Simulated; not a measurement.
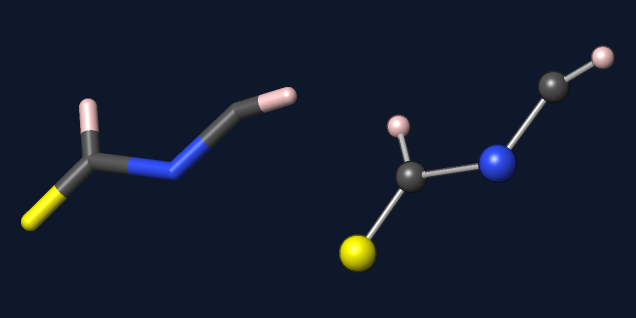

Two views of one molecule. Colours: carbon dark grey, silicon blue, sulfur yellow, hydrogen pink.

Question: Which formula does it have?

Answer: C2H2SSi, 6 atoms: 2 carbon, 2 hydrogen, 1 sulfur and 1 silicon.

Question: Which point group does it belong to?

Answer: Cs.

Question: How many sets of symmetry-equivalent atoms are there?

Answer: 6: 1 C, 1 Si, 1 C, 1 S, 1 H, 1 H.

Question: Count the bonded pairs by element.

Answer: 2 C–Si, 2 C–H, 1 C–S. Sticks follow a distance rule.

The parts below concern this one geometry. Atoms keep their numbers from picture to picture. Computed geometry: PBE0-D4/def2-TZVP optimisation. No frequency run is at hand to confirm it as a minimum.

**Geometry**

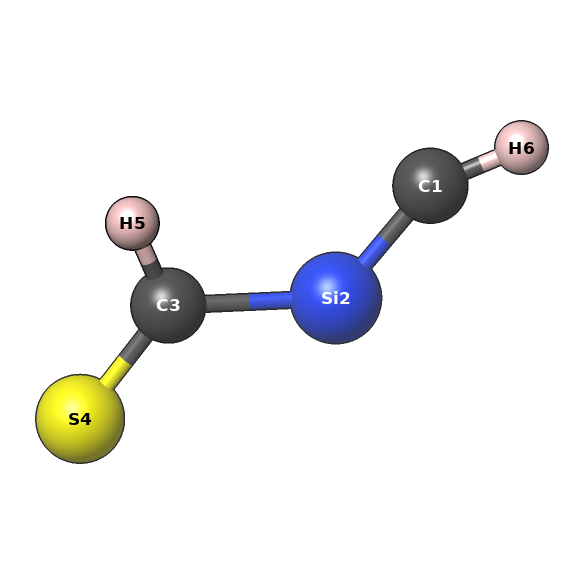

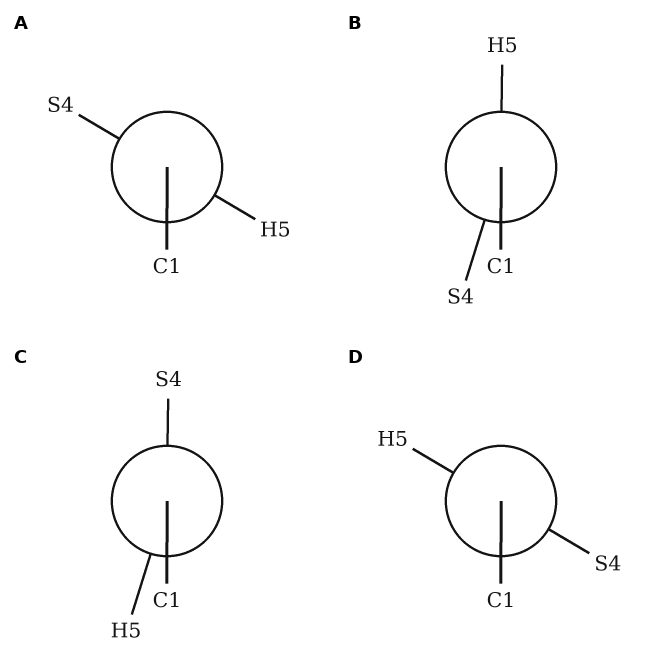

Depth is shown by fading: the farther an atom, the more it takes the colour of the background. Bonds that would overlap in a projection are set slightly apart. No frequency run is at hand to confirm it as a minimum.

Question: Which Newman projection shows the view along Si2–C3, with Si2 in front?

Answer: C. The torsion angle C1–Si2–C3–S4 is −179°, antiperiplanar (anti).

**Charges**

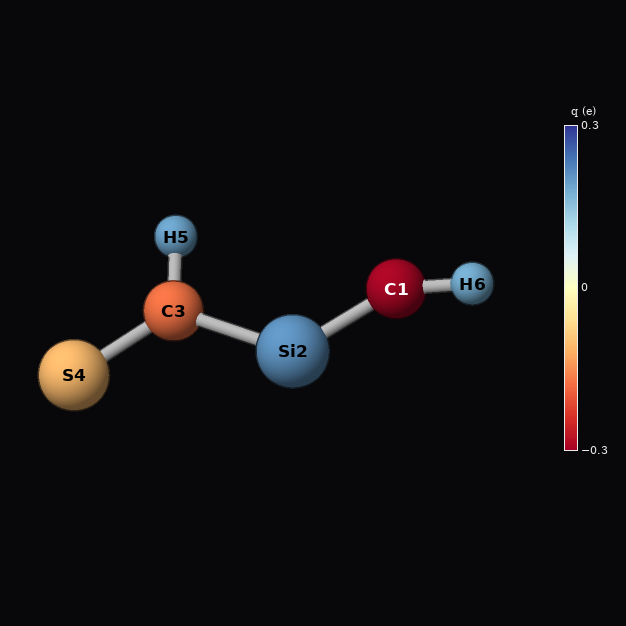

Atoms are coloured by their Mulliken charges. No frequency run is at hand to confirm it as a minimum. Method: RKS PBE0-D4/def2-TZVP.

Question: Which atom carries the highest charge (most positive or least negative)?

Answer: Si2 (0.20 e).

Question: And the lowest?

Answer: C1 (−0.29 e).

Give the Mulliken charges atom by atom.

```csv
atom,value (e)
C1,−0.29
Si2,0.20
C3,−0.17
S4,−0.10
H5,0.19
H6,0.18
```

**Electronic properties**

No frequency run is at hand to confirm it as a minimum. Method: RKS PBE0-D4/def2-TZVPP.

Predict the main results.

- HOMO energy (Kohn–Sham orbital): −6.93 eV
- LUMO energy (Kohn–Sham orbital): −3.48 eV
- HOMO–LUMO gap: 3.45 eV

**Dipole moment**

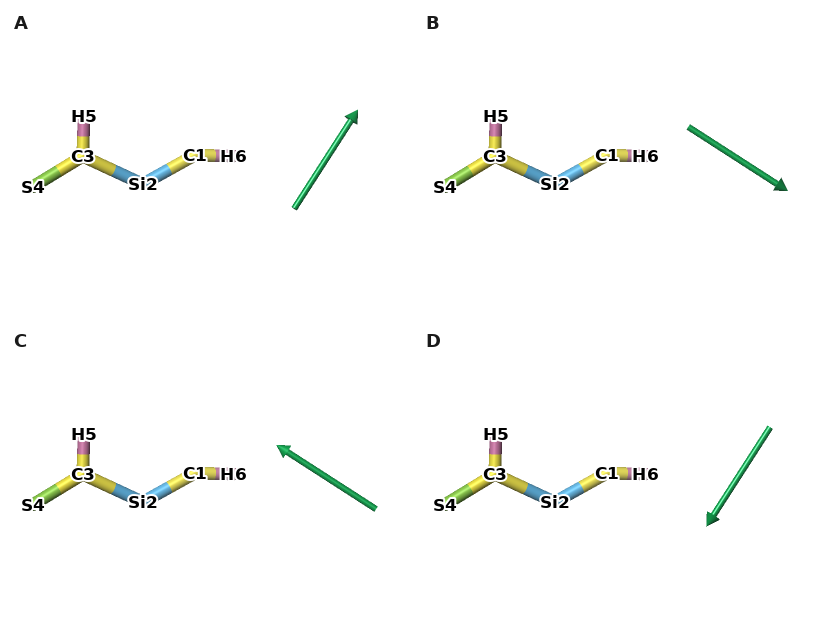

The same molecule four times, each with an arrow. No frequency run is at hand to confirm it as a minimum. Properties computed with RKS PBE0-D4/def2-TZVP.

Question: Which arrow points along the dipole moment, from the negative to the positive end?

Answer: A. The dipole moment is 0.32 D; it points from the side of S4 to the side of H6 (the outermost atoms at the two ends).

Mulliken values depend strongly on the basis set and can even reverse the polarity of a bond.

Wall time of the runs with 6 atoms in the input: PBE0-D4/def2-TZVPP, 2.6 s; PBE0-D4/def2-TZVP, 2 min. They ran on 2 threads of Arm Neoverse V1. Launch command: `dft run in.yaml --threads 2 --pin off --events-out ev --progress --plain --max-ram 4352MiB`. This isn't a like-for-like benchmark. The hosts were shared with other jobs. The program was a development build.
